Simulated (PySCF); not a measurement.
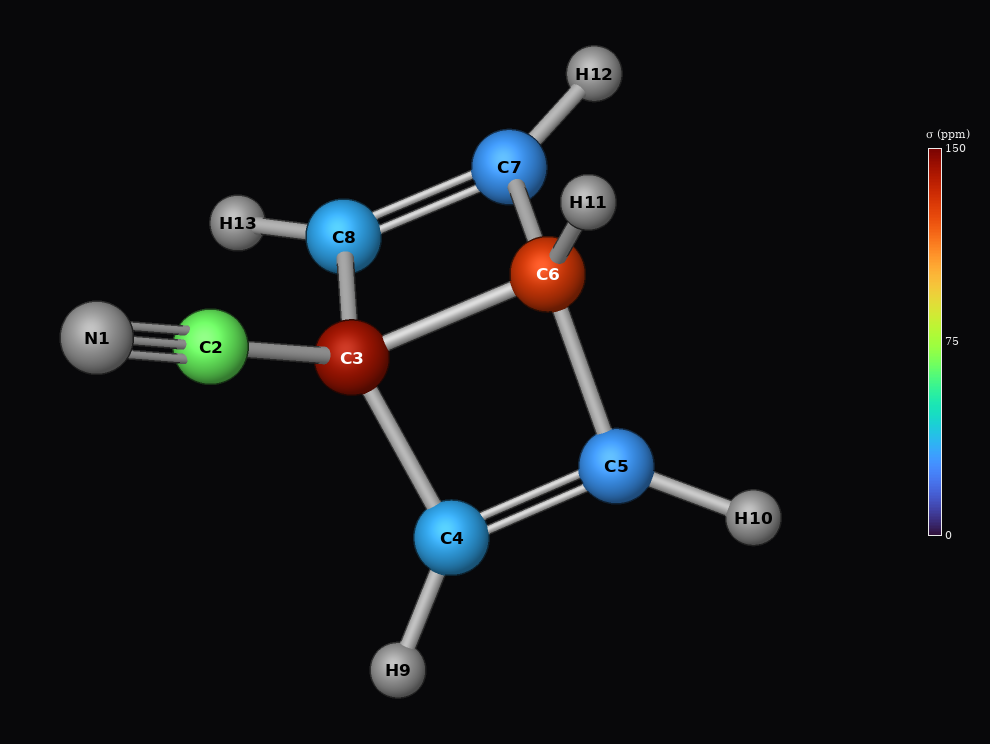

Atoms are coloured by their isotropic NMR shieldings (C only, the others grey). The computed structure is the end point of a GFN2-xTB optimisation. No frequency run is at hand to confirm it as a minimum. Properties computed with GIAO PBE0/pcSseg-1 NMR shielding, non-relativistic, gas phase (PySCF 2.14.0).

Question: Which C atom is the most shielded (lowest chemical shift)?

Answer: C3 (140.7 ppm).

Question: Which C atom is the least shielded (highest chemical shift)?

Answer: C5, C7 (30.3 ppm).

Question: How wide is the range of C shifts?

Answer: 110.4 ppm.

Give the isotropic NMR shieldings of the C atoms atom by atom.

| atom | σ (ppm) |
| --- | --- |
| C2 | 66.0 |
| C3 | 140.7 |
| C4 | 34.3 |
| C5 | 30.3 |
| C6 | 128.3 |
| C7 | 30.3 |
| C8 | 34.3 |

The PBE0/pcSseg-1 NMR shielding run behind this (13 atoms in its input) took 32 s on one thread of Arm Neoverse N1, with a peak memory of 0.73 GiB. The host was shared, so the time is rough.
